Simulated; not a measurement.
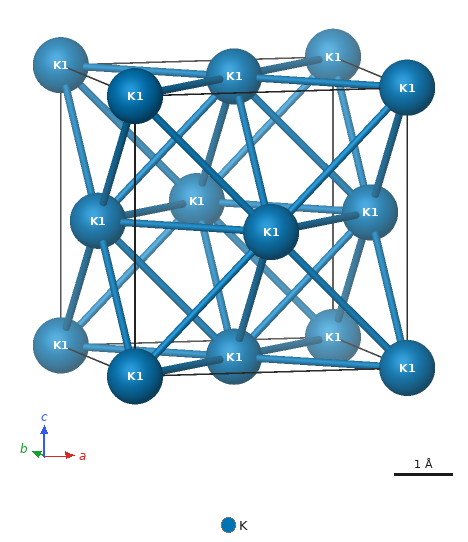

*The input geometry (ball-and-stick view of the cell 4 times as large as that of the calculation, set on its symmetry axes, seen slightly off an axis; atoms are numbered from 1 in the order of the input). An atom can appear more than once, as a periodic image.*

Near neighbours in the periodic cell (some may lie outside the picture): K has 12 K at 3.45 Å.

K: single-point calculation

System: K (Fm-3m, 1 atom in the cell).
Method: DFT, LDA, all-electron datasets made for the crystal, spin-polarised.

Figures and captions count atoms from 1; the log counts them from 0 in places.

Input file
```yaml
crystal:
  lattice:
    - [0.0, 2.4370804012, 2.4370804012]
    - [2.4370804012, 0.0, 2.4370804012]
    - [2.4370804012, 2.4370804012, 0.0]
  atoms:
    - { symbol: K, position: [0.0, 0.0, 0.0] }
kpoints:
  mp_grid: { grid: [12, 12, 12] }
scf:
  occupations: { method: fermi_dirac, width: 0.08 }
hamiltonian:
  xc: lda
  pseudopotentials: { kind: all_electron, datasets: crystal }
output:
  forces: true
  stress: true
  eigenvalues: true
magnetization:
  spin_polarized: true
```

Launch command:
```bash
dft run input.yaml --threads 1 --pin off --max-ram 2048MiB --backend cpu --events-out ev --progress --plain --runs-dir out
```

Output
```
hamiltonian.pseudopotentials.datasets: crystal makes datasets for this crystal and solves the spheres of its atoms anew in each pass: cutoff 240.0 eV, the density's 960.0 eV; recipe 82167ef187af.33, for an error of 0.50 meV an atom under PBE, 0.5 meV for the cell; an energy difference from a run of another recipe may be off by several times the error for the cell, under r2SCAN by more, where some 0.1 meV an atom stays at smaller errors; K in spheres of 1.376 Å, 9 of its electrons in bands
Engine: dft, aarch64-unknown-linux-gnu
Pseudopotentials: kind: all_electron
Pseudopotential: K, paw, valence charge 9, recommended cutoff 240 eV (normal), crystal/all_electron/lda/scalar/gaussian/K, Koelling and Harmon's equation, gaussian nucleus
Functional definition: SPW92
  exchange = slater_x
  correlation = pw_c
a search for the magnetic state begins, with frozen cores and fixed partial waves. It gives no result and prints no iterations
the search for the magnetic state of this step took 9 SCF iterations with frozen cores. It stayed in its first state, in which the spheres begin
Crystal: 1 atoms, lattice volume = 28.949 Å³
Basis set: ecut = 240 eV, 259 PW (Γ)
Bands: 9, of which v1, the nominal top of the filled ones, is band 5 counted from 1 (4 counted from 0)
Symmetry: 48 space group operations
Space group: Fm-3m (ITA 225), of the structure as read, at distance tolerance 3.1e-5 Å
k-points: 72 of 1728
Non-local potential: K, projectors of the file, l = 0: 2, l = 1: 2, l = 2: 2
PAW form: soft (Blöchl's): semilocal exchange-correlation on the pseudo side does not see the compensation charge
PAW one-centre angular grid: K, 110 points (default); XC on its mesh's 1971 points in the sphere
Initial density: read from a saved state, or passed on in memory by an earlier SCF of this step, an earlier step, the calling program or the single point that the run made first
Initial wavefunctions: pseudopotential atomic-orbital guess
Functional: x = slater, c = lda
iter 1 solved again at ethr=4.40e-7 eV; its pass at ethr=1.00e-1 eV (dr2=3.96e-5 eV) is discarded
SCF iter   1: F=—  HF=-16342.309976 eV  |F-HF|=—  |Δ(HF+E_count)|=         —  Δρ=3.24e-4 (↑3.24e-4 ↓3.24e-4)  dr2=4.72e-5  dr2_m=0.00e0  M=0.000 μB ∫|m|=0.000 μB  β_m=0.30  ethr=4.40e-7  ⟨swp⟩=7.1  Hψ=5501  notcnv=0
preconditioner: auto → none  [metal: Δε(μ)=0.029 eV  Ē_g=17.772 eV  σ=0.080 eV  W_gap=0.09  n_scr=8 (ndim 8)  ℏωp=18.3 eV  f_vac=0.000  D(μ)=1.20/eV (n_scr^D=14)]
SCF iter   2: F=—  HF=-16342.305914 eV  |F-HF|=—  |Δ(HF+E_count)|=   4.06e-3  Δρ=2.96e-4 (↑2.96e-4 ↓2.96e-4)  dr2=2.75e-5  dr2_m=0.00e0  M=0.000 μB ∫|m|=0.000 μB  β_m=0.30  ethr=4.40e-7  ⟨swp⟩=3.0  Hψ=1354  notcnv=0
SCF iter   3: F=—  HF=-16342.303781 eV  |F-HF|=—  |Δ(HF+E_count)|=   2.13e-3  Δρ=3.00e-4 (↑3.00e-4 ↓3.00e-4)  dr2=5.37e-5  dr2_m=0.00e0  M=0.000 μB ∫|m|=0.000 μB  β_m=0.65  ethr=3.06e-7  ⟨swp⟩=3.0  Hψ=1354  notcnv=0
SCF iter   4: F=—  HF=-16342.301504 eV  |F-HF|=—  |Δ(HF+E_count)|=   2.28e-3  Δρ=8.68e-5 (↑8.68e-5 ↓8.68e-5)  dr2=8.73e-6  dr2_m=0.00e0  M=0.000 μB ∫|m|=0.000 μB  β_m=0.62  ethr=3.06e-7  ⟨swp⟩=3.0  Hψ=1837  notcnv=0
iter 5 solved again at ethr=1.97e-9 eV; its pass at ethr=9.70e-8 eV (dr2=1.78e-7 eV) is discarded
SCF iter   5: F=—  HF=-16342.301497 eV  |F-HF|=—  |Δ(HF+E_count)|=   7.39e-6  Δρ=1.27e-5 (↑1.27e-5 ↓1.27e-5)  dr2=1.77e-7  dr2_m=0.00e0  M=0.000 μB ∫|m|=0.000 μB  β_m=0.62  ethr=1.97e-9  ⟨swp⟩=2.1  Hψ=2185  notcnv=0
SCF iter   6: F=—  HF=-16342.301496 eV  |F-HF|=—  |Δ(HF+E_count)|=   8.09e-7  Δρ=4.03e-6 (↑4.03e-6 ↓4.03e-6)  dr2=1.67e-8  dr2_m=0.00e0  M=0.000 μB ∫|m|=0.000 μB  β_m=0.79  ethr=1.97e-9  ⟨swp⟩=2.0  Hψ=1001  notcnv=0
SCF iter   7: F=-16342.301496 eV  HF=-16342.301496 eV  |F-HF|=5.46e-12  |Δ(HF+E_count)|=   1.18e-7  Δρ=9.14e-8 (↑9.14e-8 ↓9.14e-8)  dr2=1.44e-11  dr2_m=0.00e0  M=0.000 μB ∫|m|=0.000 μB  ethr=1.86e-10  ⟨swp⟩=2.1  Hψ=1006  notcnv=0
SCF 1 converged in 7 iterations: F = -16342.301496 eV  dr2 = 1.44e-11
  Residual-converged pass: ⟨swp⟩=1.9  Hψ=749  notcnv=0  max |occ|·‖R‖ = 3.7e-6 eV (tolerance 3.7e-6 eV)  dr2=1.46e-11  dr2_m=0.00e0  dr2_onsite=1.44e-11  max |Δocc| = 9.5e-11
  greatest PAW one-centre occupation: 0.988 electrons in one spin orbital (limit 2), on the K atom at site 0 (counted from 0), in its partial waves of l = 0
SCF converged after 7 iterations
Magnetization: 0.0000 μB (4.5000 up, 4.5000 down)
Absolute magnetization: 0.0000 μB (∫|ρ↑−ρ↓|)
Spin contamination: 0.0000 ħ² per cell (⟨S²⟩ above its minimum at these occupations)
Per-site moments (μB) at R_I (Å): [(0.0, 1.4217027643379152)]
Free energy (F): -16342.301496 eV
Harris-Foulkes:  -16342.301496 eV  (|F-HF|=5.46e-12)
Internal energy: -16342.277819 eV  (E = F + TS)
E sigma→0 (E₀):  -16342.289657 eV
Entropy (-TS):   -0.023677 eV (-23.677 meV/atom)
Past the cutoff: the bands carry plane waves up to 1.75 times it, of which those up to 1.5 times it add -0.000299 eV an atom, each by itself; the spheres take 0.000125 eV an atom off the energy for waves past 1.75 times it
By the cutoff:   a pressure is off by up to 0.005 GPa (1.2 times the spheres' own share and the shells' term, over an atom's volume, and 0.004 GPa: a bound that held against runs at twice the plane waves)
Past the cutoffs: a stress includes 0.0011 GPa for waves and charges beyond them, in addition to the slope of what the spheres take
In the spheres:  the bands' charges fall short by 2.1e-6 e at most (sound up to 1e-3)
Fermi energy:    8.242725 eV
--- Per-component energies (eV) ---
  E_band       = -85.193236
  E_kinetic    = 123.047484
  E_local      = -371.173231  (includes V_loc(G=0)·N_el)
  E_nonlocal   = 2.965108
  E_hartree    = 185.561667
  E_xc         = -59.326275
  E_vxc        = -77.529328  (∫ρ·V_xc dr)
  E_paw        = -16518.305652  (= ΣΔE_a)
  E_vpaw       = -977.151273  (= ΣTr[D̂ρ^β])
  E_ewald      = -548.571506
  E_smearing   = -0.023677  (= −TS)
  E_closure    = 843.524588  (closes the sum)
  Σ components = -16342.301496   (vs F -16342.301496, Δ=-1.82e-12)
  The terms above E_closure are by the made datasets' own strengths, without shells solved beside the bands.
--- Forces (eV/Å), atoms counted from 1 ---
  atom   1  K     -0.00000000     0.00000000     0.00000000
  max |Σ_I F_I| component: 8.73e-33 eV/Å
--- Stress (GPa, compression-positive) ---
       13.717798      -0.000000       0.000000
       -0.000000      13.717798      -0.000000
        0.000000      -0.000000      13.717798
  P = ⅓ Tr σ = 13.7178 GPa (137.178 kbar)
--- Band table (eV; the first three rows and the last of 144) ---
  k-point 0 ↑: bands = ["-23.9166", "-7.0187", "-7.0187", "-7.0187", "4.7936", "12.6619", "12.6619"]
  k-point 1 ↑: bands = ["-23.9036", "-7.1079", "-7.0280", "-7.0280", "4.9945", "12.3818", "12.7480"]
  k-point 2 ↑: bands = ["-23.8678", "-7.3434", "-7.0531", "-7.0531", "5.5522", "11.7581", "12.9078"]
  k-point 71 ↓: bands = ["-23.6526", "-7.7710", "-7.7710", "-7.4461", "8.9555", "10.5503", "10.5503"]
```

Key numbers

| quantity | value |
| --- | --- |
| outcome | converged |
| space group (tolerance 0.01 Å) | Fm-3m (225) |
| electrons in bands (core shells apart) | 9 |
| free energy | −16342.3015 eV |
| Fermi energy | 8.243 eV |
| net moment of the cell | 0.00 μB |
| integrated absolute moment | 0.00 μB |
| pressure | 13.72 GPa |
| largest force (length of the vector) | under 0.001 eV/Å |
| hardware | 1 thread of Arm Neoverse V1, 24 GiB of memory available, shared host |
| wall time | 6 s |
| peak memory | 0.36 GiB |

Settings chosen away from the usual ones: magnetization = {"spin_polarized": true}. The program warns: spin is on but no starting moments are given; the state was not tested for a lower one. The cell is under a pressure of 13.7 GPa at this level, so it is not at its equilibrium volume.
